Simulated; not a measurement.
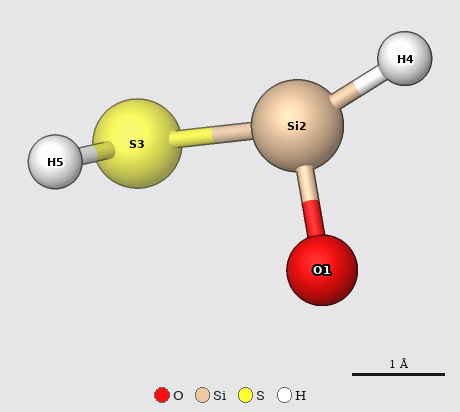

SiH$_{2}$SO, before the relaxation. The picture is a ball-and-stick view, seen at a tilt.

The run was meant to prepare an end point of a later path (hydrogen shift) calculation, from a guessed geometry; whether the relaxed structure still is that end point isn't judged here.

The calculation used an electronic-structure code, RKS PBE0/6-31G*.

Input
```yaml
crystal:
  periodic: [false, false, false]
  atoms:
    - { symbol: O, position_ang: [-1.2087, -0.7436, -0.4323] }
    - { symbol: Si, position_ang: [-0.7794, 0.8786, -0.2919] }
    - { symbol: S, position_ang: [1.0583, 0.7953, 0.7356] }
    - { symbol: H, position_ang: [-1.93275, 1.5999, -0.76424] }
    - { symbol: H, position_ang: [1.8254, 0.2976, -0.2793] }
basis:
  gaussian: { orbitals: "6-31G*" }
hamiltonian:
  xc: pbe0
relax:
  f_tol: 0.02
  max_steps: 50
output:
  orbitals: {}
```

Command:
```bash
dft run input.yaml --threads 1 --pin off --max-ram 2048MiB --backend cpu --events-out ev --progress --plain --runs-dir out
```

**Predict the outcome.**

Over 7 geometry steps the energy falls by 1.842 eV. Largest force component: 8.2 eV/Å at the start, 0.013 eV/Å at the end. S3 moves most after the best rigid fit: 0.71 Å. Largest moves by element: S 0.71 Å, H 0.53 Å, Si 0.31 Å, O 0.28 Å. Some distances before and after: O1–Si2 1.684 → 1.526 Å, Si2–H4 1.440 → 1.484 Å, S3–H5 1.366 → 1.347 Å, Si2–S3 2.107 → 2.103 Å. Bond angles that change, for instance: S3–Si2–H4 151.4° → 107.1°, O1–Si2–S3 103.0° → 126.4°, O1–Si2–H4 104.5° → 126.6°. Among other motions, groups turn about Si2–S3 by about 65°. Cost: 27 s on 1 thread of Arm Neoverse N1, on a shared host, peak memory 0.12 GiB.

Final geometry:

```xyz
5

O    -1.1923   -0.8671   -0.6795
Si   -0.8274    0.5795   -0.3564
S     1.0659    1.2879    0.2231
H    -1.7388    1.7501   -0.3919
H     1.6554    0.0774    0.1725
```

After the run, drawn alike:

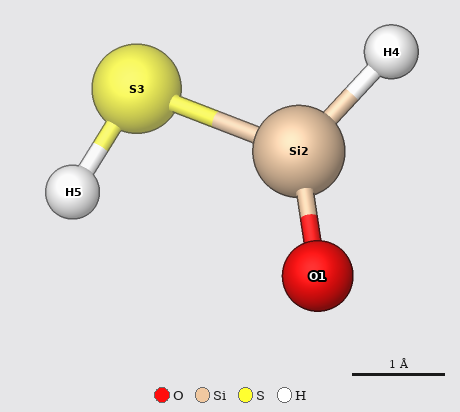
